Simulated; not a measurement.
# SnO (zincblende type): optics runs under varied settings

Which of these optics inputs for SnO (zincblende type) end well? Each is run as it stands.

Computed with an electronic-structure code (plane waves, PAW; the settings change from run to run, as each input shows, unless a step's input says otherwise).

## 1. Starting point

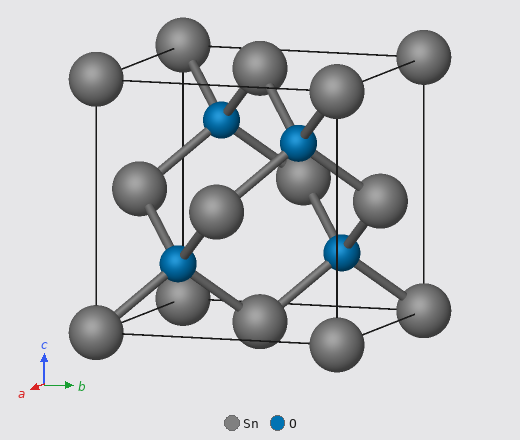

The starting structure, seen slightly off an axis (tin grey, oxygen blue). Atoms on the faces are drawn again on the opposite ones. The cell drawn here is the conventional one.

Coordinates:

```
CELL_PARAMETERS angstrom
0.00000 2.70821 2.70821
2.70821 0.00000 2.70821
2.70821 2.70821 0.00000
ATOMIC_POSITIONS crystal
Sn 0.00000 0.00000 0.00000
O 0.25000 0.25000 0.25000
```

The cell was relaxed beforehand with r2SCAN; those runs aren't shown. No run includes spin-orbit coupling, which matters for Sn.

For scale, an earlier run with the standard settings (PBE, 6×6×6, gaussian width 0.1 eV, scissors 0 eV) gave tallest peak of ε₂: 27.6 at 0.35 eV.

## 2. Run 1

Contents of input.yaml:

```yaml
crystal:
  lattice:
    - [0.0, 2.7082147176, 2.7082147176]
    - [2.7082147176, 0.0, 2.7082147176]
    - [2.7082147176, 2.7082147176, 0.0]
  atoms:
    - { symbol: Sn, position: [0.0, 0.0, 0.0] }
    - { symbol: O, position: [0.25, 0.25, 0.25] }
kpoints:
  mp_grid: { grid: [4, 4, 4] }
hamiltonian:
  xc: pbesol
scf:
  occupations: { method: fermi_dirac, width: 0.02 }
output:
  optics:
    e_range: [0, 15]
    de: 0.2
    sigma: 5
    scissors: 0
    scheme: fermi_dirac
    drude_damping: 0.05
    bands: auto
  write_density: true
  write_potential: true
  elf: true
  volumetric_format: npy
```

The run is started by

```bash
$ dft run input.yaml --threads 4 --pin off --max-ram 3686MiB --backend cpu --events-out ev --progress --plain --runs-dir out
```

Output:

```text
Warning: RAYON_NUM_THREADS=4 ignored (pool sized by the plan → 4); use --threads N
Engine: dft, aarch64-unknown-linux-gnu
Pseudopotentials: kind: paw
Pseudopotential: Sn, paw, valence charge 14, recommended cutoff 420 eV (normal), Sn.paw
Pseudopotential: O, paw, valence charge 6, recommended cutoff 420 eV (normal), O.paw
Functional definition: PBEsol
  exchange = pbesol_x
  correlation = pbesol_c
Crystal: 2 atoms, lattice volume = 39.726 Å³
Basis set: ecut = 420 eV, 749 PW (Γ)
Bands: 14, of which v1, the nominal top of the filled ones, is band 10 counted from 1 (9 counted from 0)
Symmetry: 24 space group operations
Space group: F-43m (ITA 216), of the structure as read, at distance tolerance 3.4e-5 Å
k-points: 8 of 64 (time reversal used)
Non-local potential: Sn, projectors of the file, l = 0: 2, l = 1: 2, l = 2: 2, l = 3: 2
Non-local potential: O, projectors of the file, l = 0: 2, l = 1: 2, l = 2: 1
PAW form: soft (Blöchl's): semilocal exchange-correlation on the pseudo side does not see the compensation charge
PAW frozen core: Sn, regenerated for the run's functional, and the local potential with it (the file was generated under x = pbe(κ = 0.804, μ = 0.2195149727645171), c = pbe(β = 0.06672455060314922))
PAW frozen core: O, regenerated for the run's functional, and the local potential with it (the file was generated under x = pbe(κ = 0.804, μ = 0.2195149727645171), c = pbe(β = 0.06672455060314922))
PAW one-centre angular grid: Sn, 590 points (default); XC on 64 Gauss nodes
PAW one-centre angular grid: O, 110 points (default); XC on 64 Gauss nodes
Initial density: superposition of atomic densities (neutral atoms: chi_scale 0, normalization atom), corrected by the library's trained network
Initial wavefunctions: pseudopotential atomic-orbital guess
Functional: x = pbesol(κ = 0.804, μ = 0.12345679012345678), c = pbesol(β = 0.046)
SCF iter   1: F=—  HF=-6509.781320 eV  |F-HF|=—  |Δ(HF+E_count)|=         —  Δρ=2.32e-2  dr2=2.29e-1  ethr=1.77e-3  ⟨swp⟩=5.9  Hψ=629  notcnv=0
preconditioner: auto → LDOS  [insulator: Δε(μ)=0.945 eV  Ē_g=18.833 eV  σ=0.020 eV  W_gap=0.50  n_scr=14 (ndim 8)  ℏωp=26.3 eV  f_vac=0.025  D(μ)=2.34/eV (n_scr^D=14)  ε∞_Penn≈3.0  β→1.0]
SCF iter   2: F=—  HF=-6509.745540 eV  |F-HF|=—  |Δ(HF+E_count)|=   3.58e-2  Δρ=7.77e-3  dr2=3.53e-2  ethr=1.14e-3  ⟨swp⟩=2.0  Hψ=207  notcnv=0
SCF iter   3: F=—  HF=-6509.738317 eV  |F-HF|=—  |Δ(HF+E_count)|=   7.22e-3  Δρ=6.55e-3  dr2=1.46e-2  ethr=1.76e-4  ⟨swp⟩=2.1  Hψ=225  notcnv=0
SCF iter   4: F=—  HF=-6509.737164 eV  |F-HF|=—  |Δ(HF+E_count)|=   1.15e-3  Δρ=2.95e-3  dr2=4.93e-3  ethr=7.31e-5  ⟨swp⟩=2.0  Hψ=224  notcnv=0
SCF iter   5: F=—  HF=-6509.735249 eV  |F-HF|=—  |Δ(HF+E_count)|=   1.91e-3  Δρ=3.34e-4  dr2=2.91e-5  ethr=2.46e-5  ⟨swp⟩=2.0  Hψ=224  notcnv=0
SCF iter   6: F=—  HF=-6509.735288 eV  |F-HF|=—  |Δ(HF+E_count)|=   3.84e-5  Δρ=3.92e-5  dr2=3.48e-7  ethr=1.45e-7  ⟨swp⟩=3.0  Hψ=193  notcnv=0
SCF iter   7: F=—  HF=-6509.735284 eV  |F-HF|=—  |Δ(HF+E_count)|=   3.83e-6  Δρ=5.67e-6  dr2=8.90e-9  ethr=1.74e-9  ⟨swp⟩=2.0  Hψ=153  notcnv=0
SCF iter   8: F=—  HF=-6509.735284 eV  |F-HF|=—  |Δ(HF+E_count)|=  5.31e-10  Δρ=3.95e-7  dr2=5.20e-11  ethr=4.45e-11  ⟨swp⟩=2.1  Hψ=143  notcnv=0
SCF iter   9: F=-6509.735284 eV  HF=-6509.735284 eV  |F-HF|=3.64e-12  |Δ(HF+E_count)|=  1.09e-11  Δρ=3.60e-8  dr2=3.57e-13  ethr=1.00e-12  ⟨swp⟩=3.0  Hψ=258  notcnv=0
SCF 1 converged in 9 iterations: F = -6509.735284 eV  dr2 = 3.57e-13
NSCF: frozen V_eff on 8 k-points
Optics k sum: 0 of 8 k-points
[...]
output.optics: what the bands over the 93 summed would add to eps1, eps2 and the energy-loss function is held between a lower and an upper bound (2 Lanczos steps). eps1, eps2 and their loss function (loss_summed_bands) are given on every row as the summed bands alone make them. Along an axis, on a row where the two bounds hold the loss function to about 1 % of the greater of itself and 0.5 % of |1/eps|, its cell (loss_completed) is given, with the completed eps1 and eps2 that it is formed of (a cell that is left empty reads nan in the table and null in the record). The two bounds hold it so along every axis on all 75 rows up to 15.000 eV. The run works to bound the rows up to 34.383 eV and no higher ones: a peak of the loss function over that energy may be left empty with no warning. To have the run work for it, set output.optics.bands.spectra_wanted_up_to to a higher energy. perfect_screening_sum, loss_f_sum_n_eff and, beside carriers, perfect_screening_limit are those of loss_summed_bands: over the bounded function the two sums would run over rows that are not all bounded, and lack what the bands left out lay past the top of the energy grid. Bounded is said of the bands left out alone, which are those that the basis at basis.ecutwfc holds: it says nothing of that cutoff, of the k-point mesh, of what the sum inside its cells errs by (eps2_relative_error), of the factors of all_electron_strengths, nor of how far the SCF is converged. The bands left out are taken at the k-points, and what their mean over the points' cells stands off that by is in neither bound: the run's estimate of it, which the test of a row counts in, is 0.01 % of |eps| at the most among the values given; where the mean stood off by over 0.5 % the points' spread read 0.1 to 3 times that
SCF converged after 9 iterations
Free energy (F): -6509.735284 eV
Harris-Foulkes:  -6509.735284 eV  (|F-HF|=3.64e-12)
Internal energy: -6509.732683 eV  (E = F + TS)
E sigma→0 (E₀):  -6509.733984 eV
Entropy (-TS):   -0.002601 eV (-1.300 meV/atom)
Fermi energy:    8.450391 eV
--- Per-component energies (eV) ---
  E_band       = -121.168794
  E_kinetic    = 358.198679
  E_local      = -1331.532758  (includes V_loc(G=0)·N_el)
  E_nonlocal   = 17.279774
  E_hartree    = 704.937595
  E_xc         = -452.104090
  E_vxc        = -190.044216  (∫ρ·V_xc dr)
  E_paw        = -4213.836018  (= ΣΔE_a)
  E_vpaw       = -384.947795  (= ΣTr[D̂ρ^β])
  E_aug_tail   = 0.002315  (compensation charges beyond the density's cutoff)
  E_ewald      = -1592.998308
  E_core_change = 0.320128  (= ΣΔE_core)
  E_smearing   = -0.002601  (= −TS)
  E_closure    = 0.000000  (closes the sum)
  Σ components = -6509.735284   (vs F -6509.735284, Δ=0.00e0)
--- Band table (eV; the first three rows and the last of 8) ---
  k-point 0: bands = ["-13.2273", "-13.2273", "-13.2273", "-13.1772", "-13.1772", "-10.4927", "2.1116", "4.7172", "4.7172", "4.7172", "12.8790", "12.8790", "12.8790", "17.3485"]
  k-point 1: bands = ["-13.2951", "-13.2149", "-13.2149", "-13.1727", "-13.1727", "-10.1865", "1.1660", "4.4929", "4.4929", "5.5366", "10.8411", "13.0547", "13.0547", "17.4293"]
  k-point 2: bands = ["-13.3581", "-13.2131", "-13.2131", "-13.1575", "-13.1575", "-9.8555", "0.3804", "4.2893", "4.2893", "6.0042", "10.0405", "13.0159", "13.0159", "16.8587"]
  k-point 7: bands = ["-13.3927", "-13.1972", "-13.1948", "-13.1670", "-13.1588", "-9.6597", "0.7188", "3.1397", "3.1763", "8.4504", "9.6991", "11.0031", "12.8003", "16.2269"]
```

It took 23 s on 4 threads of Arm Neoverse V2, shared host; peak memory 0.87 GiB.

optics.tsv begins:

```
# eps2_relative_error = 0.0000
# drude_weight_relative_error = 0.0193
# drude_damping_ev = 5e-2
# drude_plasma_energy_squared_ev2(xx yy zz xy xz yz) = 2.388313 2.388313 2.388313 -0.000000 -0.000000 0.000000
# drude_plasma_energy_ev(xx yy zz) = 1.545417 1.545417 1.545417
# f_sum_n_eff(xx yy zz) = 21.863228 21.863228 21.863228 of n_electrons = 20.000000
# n_bands = 93
# n_bands_set_by = photon_energy
# valid_up_to_ev = 26.504549
```

The dielectric function from optics.tsv (isotropic), one row in 2:

```
E (eV)  ε₂ xx   ε₁ xx
  0.20  14.12  -52.56
  0.60   0.75   -2.96
  1.00   0.45    1.23
  1.40   0.51    2.36
  1.80   0.61    2.80
  2.20   0.73    3.00
  2.60   0.84    3.08
  3.00   0.95    3.10
  3.40   1.05    3.09
  3.80   1.15    3.05
  4.20   1.24    2.99
  4.60   1.32    2.93
  5.00   1.40    2.85
  5.40   1.47    2.77
  5.80   1.52    2.68
  6.20   1.57    2.58
  6.60   1.62    2.49
  7.00   1.65    2.39
  7.40   1.68    2.29
  7.80   1.69    2.20
  8.20   1.71    2.10
  8.60   1.71    2.01
  9.00   1.71    1.92
  9.40   1.70    1.83
  9.80   1.69    1.74
 10.20   1.67    1.66
 10.60   1.65    1.59
 11.00   1.62    1.51
 11.40   1.59    1.44
 11.80   1.56    1.38
 12.20   1.53    1.32
 12.60   1.49    1.26
 13.00   1.45    1.21
 13.40   1.41    1.16
 13.80   1.37    1.11
 14.20   1.33    1.07
 14.60   1.29    1.04
 15.00   1.25    1.00
```

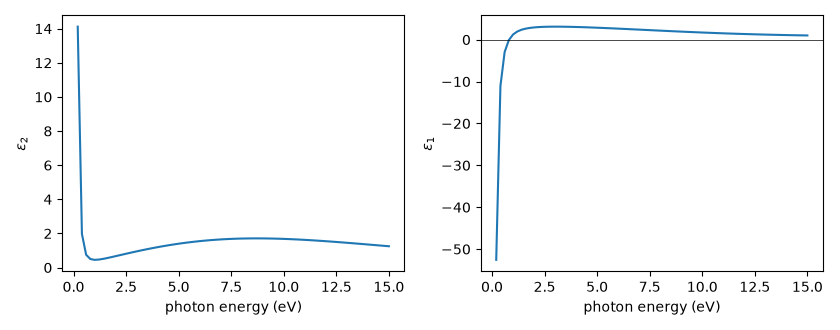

Imaginary (left) and real part (right) of the dielectric function.

Diagnosis: No error, yet the numbers are spoiled by the input. A broadening of 5 eV washes out every line. To mend it, take about 0.1 eV.

## 3. Run 2

Edit input.yaml of step 2 so:

```diff
@@ -18,10 +18,6 @@
     de: 0.2
-    sigma: 5
+    sigma: 0.05
     scissors: 0
     scheme: fermi_dirac
-    drude_damping: 0.05
+    drude_damping: 0.02
     bands: auto
-  write_density: true
-  write_potential: true
-  elf: true
-  volumetric_format: npy
```

The run is started by

```bash
$ dft run input.yaml --threads 4 --pin off --max-ram 3686MiB --backend cpu --events-out ev --progress --plain --runs-dir out
```

Output:

```text
Warning: RAYON_NUM_THREADS=4 ignored (pool sized by the plan → 4); use --threads N
[... 7 set-up lines as earlier in the session ...]
Crystal: 2 atoms, lattice volume = 39.726 Å³
Basis set: ecut = 420 eV, 749 PW (Γ)
Bands: 14, of which v1, the nominal top of the filled ones, is band 10 counted from 1 (9 counted from 0)
[... 2 set-up lines as earlier in the session ...]
k-points: 8 of 64 (time reversal used)
[... 10 set-up lines as earlier in the session ...]
SCF iter   1: F=—  HF=-6509.781320 eV  |F-HF|=—  |Δ(HF+E_count)|=         —  Δρ=2.32e-2  dr2=2.29e-1  ethr=1.77e-3  ⟨swp⟩=5.9  Hψ=629  notcnv=0
preconditioner: auto → LDOS  [insulator: Δε(μ)=0.945 eV  Ē_g=18.833 eV  σ=0.020 eV  W_gap=0.50  n_scr=14 (ndim 8)  ℏωp=26.3 eV  f_vac=0.025  D(μ)=2.34/eV (n_scr^D=14)  ε∞_Penn≈3.0  β→1.0]
SCF iter   2: F=—  HF=-6509.745540 eV  |F-HF|=—  |Δ(HF+E_count)|=   3.58e-2  Δρ=7.77e-3  dr2=3.53e-2  ethr=1.14e-3  ⟨swp⟩=2.0  Hψ=207  notcnv=0
SCF iter   3: F=—  HF=-6509.738317 eV  |F-HF|=—  |Δ(HF+E_count)|=   7.22e-3  Δρ=6.55e-3  dr2=1.46e-2  ethr=1.76e-4  ⟨swp⟩=2.1  Hψ=225  notcnv=0
SCF iter   4: F=—  HF=-6509.737164 eV  |F-HF|=—  |Δ(HF+E_count)|=   1.15e-3  Δρ=2.95e-3  dr2=4.93e-3  ethr=7.31e-5  ⟨swp⟩=2.0  Hψ=224  notcnv=0
SCF iter   5: F=—  HF=-6509.735249 eV  |F-HF|=—  |Δ(HF+E_count)|=   1.91e-3  Δρ=3.34e-4  dr2=2.91e-5  ethr=2.46e-5  ⟨swp⟩=2.0  Hψ=224  notcnv=0
SCF iter   6: F=—  HF=-6509.735288 eV  |F-HF|=—  |Δ(HF+E_count)|=   3.84e-5  Δρ=3.92e-5  dr2=3.48e-7  ethr=1.45e-7  ⟨swp⟩=3.0  Hψ=193  notcnv=0
SCF iter   7: F=—  HF=-6509.735284 eV  |F-HF|=—  |Δ(HF+E_count)|=   3.83e-6  Δρ=5.67e-6  dr2=8.90e-9  ethr=1.74e-9  ⟨swp⟩=2.0  Hψ=153  notcnv=0
SCF iter   8: F=—  HF=-6509.735284 eV  |F-HF|=—  |Δ(HF+E_count)|=  5.31e-10  Δρ=3.95e-7  dr2=5.20e-11  ethr=4.45e-11  ⟨swp⟩=2.1  Hψ=143  notcnv=0
SCF iter   9: F=-6509.735284 eV  HF=-6509.735284 eV  |F-HF|=3.64e-12  |Δ(HF+E_count)|=  1.09e-11  Δρ=3.60e-8  dr2=3.57e-13  ethr=1.00e-12  ⟨swp⟩=3.0  Hψ=258  notcnv=0
SCF 1 converged in 9 iterations: F = -6509.735284 eV  dr2 = 3.57e-13
NSCF: frozen V_eff on 8 k-points
Optics k sum: 0 of 8 k-points
[...]
output.optics: what the bands over the 52 summed would add to eps1, eps2 and the energy-loss function is held between a lower and an upper bound (5 Lanczos steps). eps1, eps2 and their loss function (loss_summed_bands) are given on every row as the summed bands alone make them. Along an axis, on a row where the two bounds hold the loss function to about 1 % of the greater of itself and 0.5 % of |1/eps|, its cell (loss_completed) is given, with the completed eps1 and eps2 that it is formed of (a cell that is left empty reads nan in the table and null in the record). The two bounds hold it so along every axis on all 75 rows up to 15.000 eV. The run works to bound the rows up to 34.383 eV and no higher ones: a peak of the loss function over that energy may be left empty with no warning. To have the run work for it, set output.optics.bands.spectra_wanted_up_to to a higher energy. perfect_screening_sum, loss_f_sum_n_eff and, beside carriers, perfect_screening_limit are those of loss_summed_bands: over the bounded function the two sums would run over rows that are not all bounded, and lack what the bands left out lay past the top of the energy grid. Bounded is said of the bands left out alone, which are those that the basis at basis.ecutwfc holds: it says nothing of that cutoff, of the k-point mesh, of what the sum inside its cells errs by (eps2_relative_error), of the factors of all_electron_strengths, nor of how far the SCF is converged. The bands left out are taken at the k-points, and what their mean over the points' cells stands off that by is in neither bound: the run's estimate of it, which the test of a row counts in, is 0.13 % of |eps| at the most among the values given; where the mean stood off by over 0.5 % the points' spread read 0.1 to 3 times that
SCF converged after 9 iterations
Free energy (F): -6509.735284 eV
Harris-Foulkes:  -6509.735284 eV  (|F-HF|=3.64e-12)
Internal energy: -6509.732683 eV  (E = F + TS)
E sigma→0 (E₀):  -6509.733984 eV
Entropy (-TS):   -0.002601 eV (-1.300 meV/atom)
Fermi energy:    8.450391 eV
--- Per-component energies (eV) ---
  E_band       = -121.168794
  E_kinetic    = 358.198679
  E_local      = -1331.532758  (includes V_loc(G=0)·N_el)
  E_nonlocal   = 17.279774
  E_hartree    = 704.937595
  E_xc         = -452.104090
  E_vxc        = -190.044216  (∫ρ·V_xc dr)
  E_paw        = -4213.836018  (= ΣΔE_a)
  E_vpaw       = -384.947795  (= ΣTr[D̂ρ^β])
  E_aug_tail   = 0.002315  (compensation charges beyond the density's cutoff)
  E_ewald      = -1592.998308
  E_core_change = 0.320128  (= ΣΔE_core)
  E_smearing   = -0.002601  (= −TS)
  E_closure    = 0.000000  (closes the sum)
  Σ components = -6509.735284   (vs F -6509.735284, Δ=0.00e0)
--- Band table (eV; the first three rows and the last of 8) ---
  k-point 0: bands = ["-13.2273", "-13.2273", "-13.2273", "-13.1772", "-13.1772", "-10.4927", "2.1116", "4.7172", "4.7172", "4.7172", "12.8790", "12.8790", "12.8790", "17.3485"]
  k-point 1: bands = ["-13.2951", "-13.2149", "-13.2149", "-13.1727", "-13.1727", "-10.1865", "1.1660", "4.4929", "4.4929", "5.5366", "10.8411", "13.0547", "13.0547", "17.4293"]
  k-point 2: bands = ["-13.3581", "-13.2131", "-13.2131", "-13.1575", "-13.1575", "-9.8555", "0.3804", "4.2893", "4.2893", "6.0042", "10.0405", "13.0159", "13.0159", "16.8587"]
  k-point 7: bands = ["-13.3927", "-13.1972", "-13.1948", "-13.1670", "-13.1588", "-9.6597", "0.7188", "3.1397", "3.1763", "8.4504", "9.6991", "11.0031", "12.8003", "16.2269"]
```

Wall time 9.1 s (4 threads of Arm Neoverse V2, shared host); peak memory 0.82 GiB.

From the head of optics.tsv:

```
# eps2_relative_error = 0.0036
# drude_weight_relative_error = 0.0733
# drude_damping_ev = 2e-2
# drude_plasma_energy_squared_ev2(xx yy zz xy xz yz) = 2.386831 2.386831 2.386831 0.000000 -0.000000 0.000000
# drude_plasma_energy_ev(xx yy zz) = 1.544937 1.544937 1.544937
# f_sum_n_eff(xx yy zz) = 19.394030 19.394030 19.394030 of n_electrons = 20.000000
# n_bands = 52
# n_bands_set_by = photon_energy
# valid_up_to_ev = 48.064442
```

The dielectric function from optics.tsv (isotropic), one row in 5 (narrow peaks fall between the rows):

```
E (eV)  ε₂ xx   ε₁ xx
  0.20  27.11  -22.87
  1.20   8.36    3.55
  2.20   5.07    5.56
  3.20   9.00    5.63
  4.20   5.00    0.35
  5.20   5.18    3.65
  6.20   6.81   -1.46
  7.20   2.33   -0.46
  8.20   4.88    2.15
  9.20   3.37   -2.31
 10.20   0.56   -1.26
 11.20   0.80    0.12
 12.20   1.30    0.31
 13.20   0.95   -0.48
 14.20   0.31    0.26
```

Tallest peaks of ε₂: 27.5 at 0.40 eV, 10.0 at 3.40 eV, 9.3 at 6.00 eV. The bands are partly filled, so the low end hangs on the mesh and the damping.

(Continued in part 2 of 2.)
